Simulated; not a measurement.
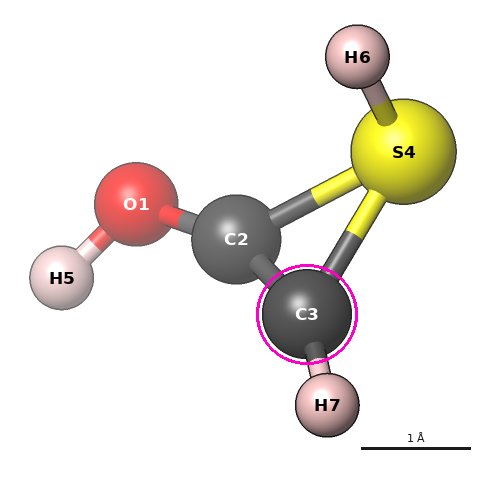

Orthographic view. Depth is shown by fading: the farther an atom, the more it takes the colour of the background. State: charge +1, singlet. The computed structure is the end point of a PBE0-D4/def2-TZVP optimisation. No frequency run is at hand to confirm it as a minimum.

Name the neighbours of the circled atom.

The circled atom is C3; it is bonded to C2, S4, H7.

What is the shortest path along bonds from the circled atom to H5?

C3–C2–O1–H5, 3 bonds; through space the two are 2.90 Å apart.

Of O1 and C2, which is nearer the viewer?

C2; the bond to O1 points away from the viewer, so it looks shorter than its 1.28 Å.

Which two atoms are farthest apart in space?

H5 and H6, 4.11 Å.

A run of the PBE0-D4/def2-TZVP calculation behind this (7 atoms in its input) took 26 s of wall time on 2 threads of Arm Neoverse V2. The host was shared, so the time is rough. The program was a development build.
